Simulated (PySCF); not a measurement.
## Electronic structure of ClH8NOSi3 in real space

Input

```
{"job": {"kind": "nmr", "xc": "PBE0", "basis": "pcSseg-1"}, "charge": 0, "multiplicity": 1}
Si    -0.338235     0.164352    -1.306059
Si    -2.237022     0.493756     0.002234
N      1.168624     0.575090    -0.563780
Si     1.925708    -0.222447     0.792724
O     -0.370936    -1.423745    -1.774245
Cl    -0.460196     1.435969    -2.955541
H     -2.297405     1.935784     0.391274
H     -2.164602    -0.336417     1.244140
H     -3.469775     0.138051    -0.761673
H      1.635863     1.391342    -0.950324
H      0.913317    -1.157316     1.364442
H      2.344369     0.773301     1.825113
H      3.137119    -1.005935     0.395375
H      0.369887    -1.730427    -2.309200
```

Run with:

```sh
OMP_NUM_THREADS=1 python cluster_run.py task.json out
```

Geometry: PBE0-D3(BJ)/def2-SVP.

Computed with PBE0/pcSseg-1, SCF density, gas phase, non-relativistic in PySCF.

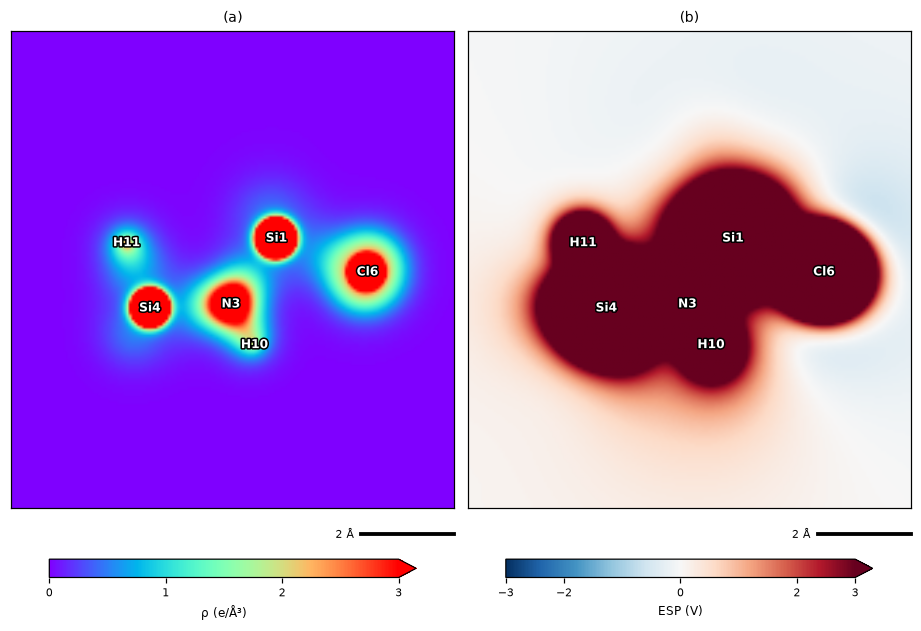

Figure 1. (a) electron density; (b) molecular electrostatic potential on the plane of atoms N3, Si1 and Cl6.

Question: Describe what can be read from this map.

Answer:
- The section cuts through Si, N, Cl and H sites.
- Si–N (1.73 Å): ρ is about 1.1 e/Å³ halfway.
- Si–Cl (2.09 Å): ρ at the midpoint is about 0.86 e/Å³.
- N–H (1.02 Å): the density is about 2.7 e/Å³ at the midpoint.
- Si–H (1.49 Å): ρ is about 0.79 e/Å³ halfway.
- In this plane, outside the dense part of the molecule, the potential is most negative (−0.6 V) near Cl6.

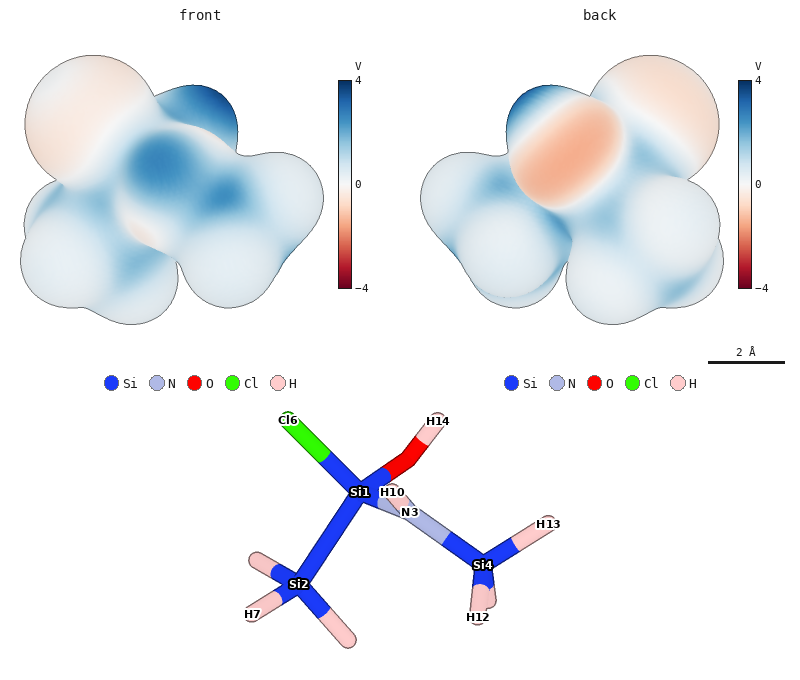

Figure 2. The molecular electrostatic potential painted on the density surface at 0.004 e/bohr³, seen from the front and from behind; red is negative and blue positive. The bare structure is drawn below in the same view.

Question: Where is the surface potential most negative and most positive?

Answer: The most negative region (about −1.4 V) lies over O5, the most positive (about +3.3 V) over H14. O5 is a likely acceptor of a hydrogen bond.

Question: What dipole moment does the calculation give?

Answer: Its dipole moment is 2.00 D.

Cost: the PBE0/pcSseg-1 NMR shielding run behind this (14 atoms in its input) needed 31 s on one thread of Arm Neoverse V1, with a peak memory of 0.93 GiB. The host was shared, so the time is rough.
